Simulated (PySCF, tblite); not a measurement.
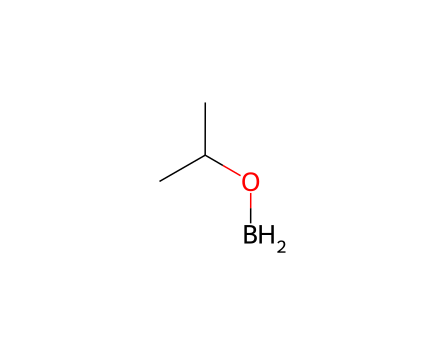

2D structure.

**Write the SMILES.**

BOC(C)C

**What is the molecular formula?**

C3H9BO.

**An optimisation with GFN2-xTB gave a structure of which point group?**

Cs. Other conformers may differ.

More results for the same structure follow; atom numbers are the same in all pictures, views and colours differ. The computed structure is the end point of a GFN2-xTB optimisation. A GFN2-xTB frequency run at this geometry shows a minimum.

Shape

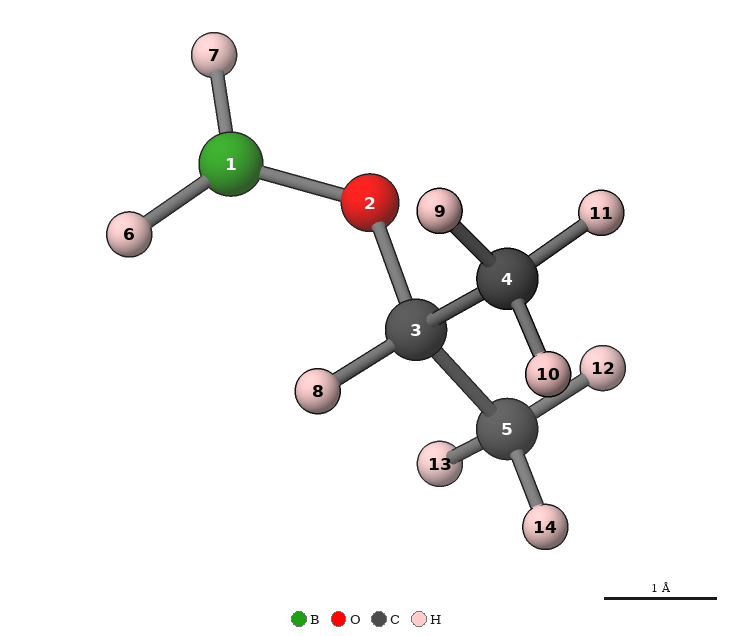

The atoms are numbered. A GFN2-xTB frequency run at this geometry shows a minimum.

What are the angles O2–B1–H6, O2–B1–H7, B1–O2–C3, O2–C3–C4, O2–C3–H8, C4–C3–C5, C4–C3–H8, C3–C4–H10, C3–C4–H11, C3–C5–H12, C3–C4–H9, C3–C5–H14?

| angle | degrees |
| --- | --- |
| O2–B1–H6 | 122.5 |
| O2–B1–H7 | 115.7 |
| B1–O2–C3 | 125.2 |
| O2–C3–C4 | 108.5 |
| O2–C3–H8 | 109.5 |
| C4–C3–C5 | 111.4 |
| C4–C3–H8 | 109.5 |
| C3–C4–H10 | 110.3 |
| C3–C4–H11 | 109.7 |
| C3–C5–H12 | 109.9 |
| C3–C4–H9 | 110.1 |
| C3–C5–H14 | 110.2 |

Dipole moment

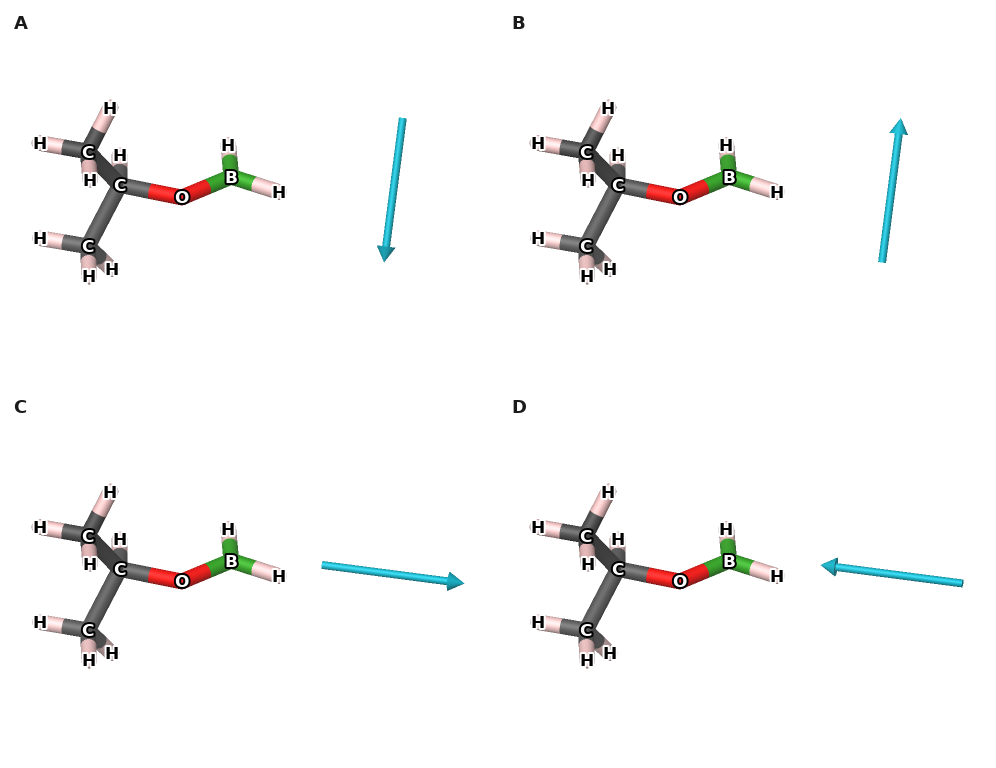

The same molecule four times, each with an arrow. A GFN2-xTB frequency run at this geometry shows a minimum. Level of theory: B3LYP/pcJ-1, gas phase (PySCF 2.14.0).

**Which arrow points along the dipole moment, from the negative to the positive end?**

D. The dipole moment is 1.93 D.

NMR shielding

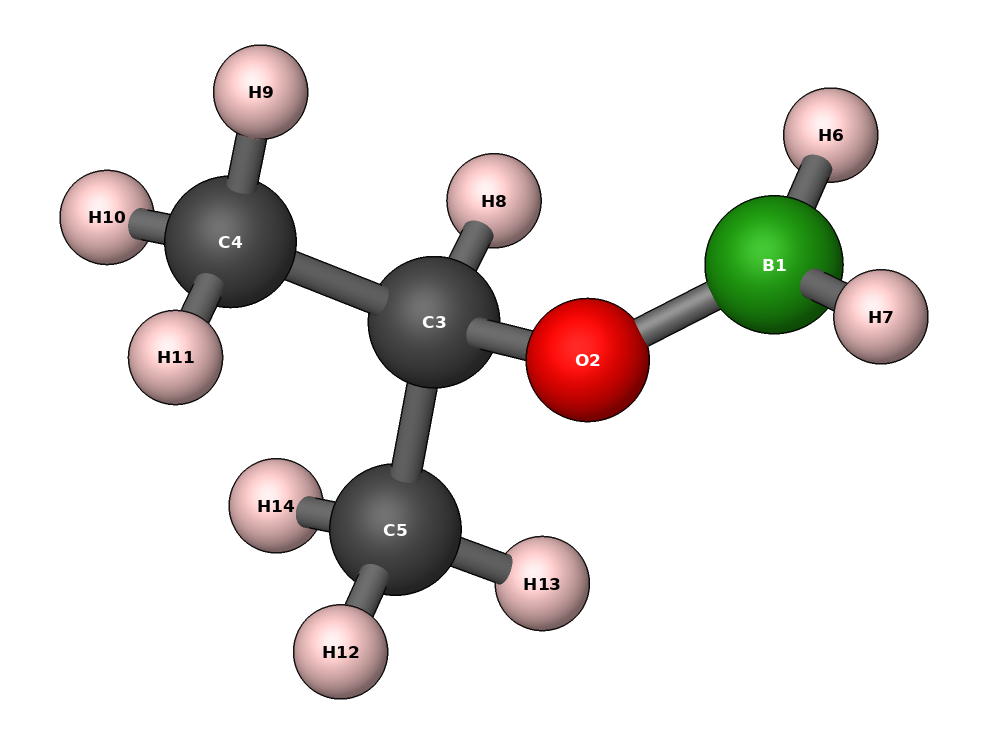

A GFN2-xTB frequency run at this geometry shows a minimum. Method: GIAO PBE0/pcSseg-1 NMR shielding, non-relativistic, gas phase (PySCF 2.14.0). Principal shieldings σ11 ≤ σ22 ≤ σ33, span Ω = σ33 − σ11, skew κ = 3(σiso − σ22)/Ω.

Give the shielding tensors of the O atoms.

```
atom     σ11   σ22    σ33  σiso      Ω     κ
  O2  −127.4  27.8  304.3  68.2  431.7  0.28
```

Shieldings and span in ppm.

Quadrupole coupling

A GFN2-xTB frequency run at this geometry shows a minimum. Electric field gradients from the ground-state density, B3LYP/pcJ-1 (PySCF 2.14.0), non-relativistic apart from any core potentials.

Give the largest field-gradient component, the quadrupole coupling constant and the asymmetry for 11B at B1 (Q = 40.59 mb), 17O at O2 (Q = −25.6 mb), 2H at H6 (Q = 2.86 mb), 2H at H7 (Q = 2.86 mb), 2H at H8 (Q = 2.86 mb), 2H at H9 (Q = 2.86 mb).

```tsv
atom	V_zz (a.u.)	e²qQ/h (MHz)	η
B1	0.437	4.17	0.36
O2	1.338	−8.05	0.49
H6	0.217	0.146	0.04
H7	0.230	0.155	0.06
H8	0.265	0.178	0.07
H9	0.303	0.204	0.03
```

Spin–spin coupling

A GFN2-xTB frequency run at this geometry shows a minimum. Properties computed with B3LYP/pcJ-1 indirect spin-spin coupling, non-relativistic, gas phase (PySCF 2.14.0). Isotopes: 11B, 13C, 1H, 17O.

Give the spin–spin coupling constants of these pairs, with the number of bonds between them: B1/O2, B1/H7, B1/H6, B1/C3, B1/C5, B1/C4, B1/H8.

| pair | bonds apart | J (Hz) |
| --- | --- | --- |
| B1, O2 | 1 | −7.0 |
| B1, H7 | 1 | 147.7 |
| B1, H6 | 1 | 137.9 |
| B1, C3 | 2 | −1.1 |
| B1, C5 | 3 | 1.3 |
| B1, C4 | 3 | 1.4 |
| B1, H8 | 3 | 4.5 |

The geometry is semi-empirical. Around B such bond lengths and angles can be off by a tenth of an ångström or more and by several degrees, and values that hang on the shape move with them.

Wall times with 14 atoms in the input: PBE0/pcSseg-1 NMR shielding in PySCF, 26 s; B3LYP/pcJ-1 indirect spin-spin coupling in PySCF, 52 s. They ran on one thread of Arm Neoverse N1. The hosts were shared, so the times are rough.
